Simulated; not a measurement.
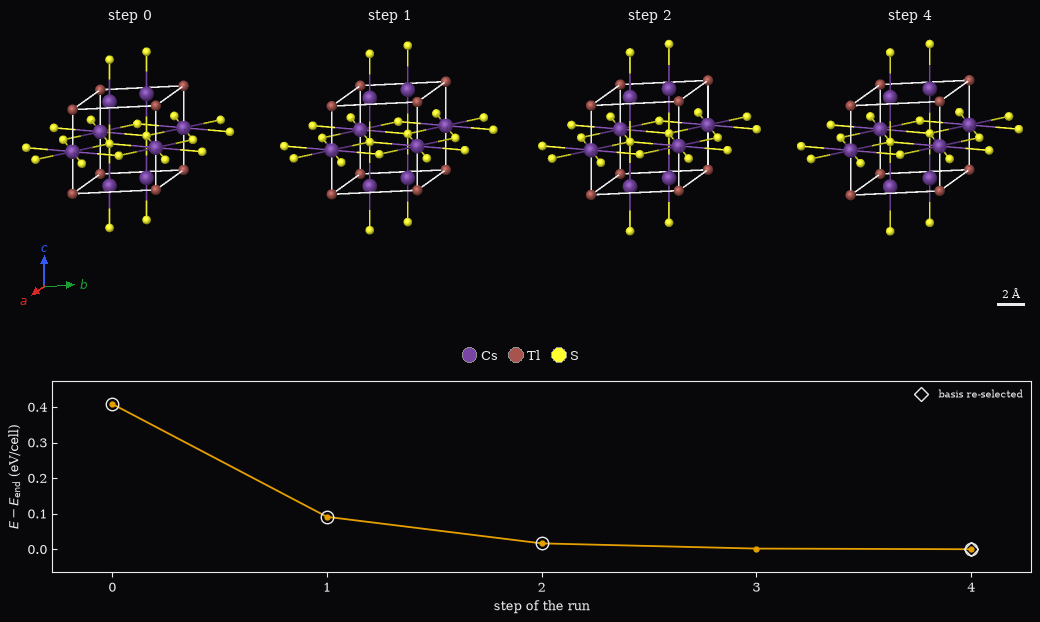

Frames of a relaxation of crystalline Cs₃TlS₂ (a generated structure, set up in P6/mmm) (coarse preliminary run), marked on the history of the run. The picture is a ball-and-stick view of the cell of the calculation, seen slightly off an axis.

These are results of DFT PBE, scalar-relativistic, plane waves, PAW, not measurements.

Input file:
```yaml
crystal:
  lattice:
    - [6.34566954, 0.0, 0.0]
    - [-3.17283477, 5.49551102, 0.0]
    - [0.0, 0.0, 6.49521828]
  atoms:
    - { symbol: Cs, position: [0.33333333, 0.66666667, 0.0] }
    - { symbol: Cs, position: [0.66666667, 0.33333333, 0.0] }
    - { symbol: Cs, position: [0.0, 0.0, 0.5] }
    - { symbol: Tl, position: [0.0, 0.0, 0.0] }
    - { symbol: S, position: [0.33333333, 0.66666667, 0.5] }
    - { symbol: S, position: [0.66666667, 0.33333333, 0.5] }
basis:
  ecutwfc: 420
kpoints:
  mp_grid: { grid: [3, 3, 4] }
hamiltonian:
  xc: pbe
scf:
  occupations: { method: gaussian, width: 0.1 }
  lower_state_search: "off"
output:
  forces: true
  stress: true
  eigenvalues: true
relax:
  adjacent_minimum: "off"
  f_tol: 0.04
  max_steps: 70
  cell: { stress_tol: 0.4 }
```

Command:
```bash
dft run input.yaml --threads 1 --pin off --max-ram 2560MiB --backend cpu --events-out ev --progress --plain --runs-dir out
```

Question: Describe the path.

Answer: No atom moves by more than 0.005 Å relative to the cell. The drawn cell changes as follows: a = b 6.346 → 6.784 Å (+6.9 %), c 6.495 → 6.902 Å (+6.3 %); the volume changes by +21.5 %. Some distances before and after: Cs3–S5 3.664 → 3.917 Å, Cs1–S5 3.248 → 3.451 Å, Cs3–Tl4 3.248 → 3.451 Å. The space group stays P6/mmm (No. 191). The energy falls by 0.409 eV per cell of the calculation in 3 accepted moves (4 points after the start). All forces vanish by symmetry, so only the cell relaxes. Pressure: 3.19 GPa at the start and 0.05 GPa at the end. At 1 point the geometry stayed and the basis and grid were re-selected for the new cell (energy shift of 1.8 meV per cell of the calculation at most each time). Cost: 13 s on 1 thread of AMD EPYC 9R14 (Zen 4) (shared host), peak memory 0.58 GiB. Energy changes below include the shifts from bases selected anew. From step 0 to 1: volume +10.6 %, energy −0.317 eV per cell of the calculation. From step 1 to 2: volume +6.5 %, energy −74.7 meV per cell of the calculation. From step 2 to 4: volume +3.2 %, energy −16.4 meV per cell of the calculation.

```csv
step,"E − E(0), meV/atom","pressure, GPa","volume, Å³/atom",note
0,0.00,3.19,37.751,
1,-52.89,1.09,41.753,
2,-65.35,0.31,44.447,
3,-67.78,0.04,45.856,
4,-68.08,0.05,45.856,"same geometry, new basis"
```
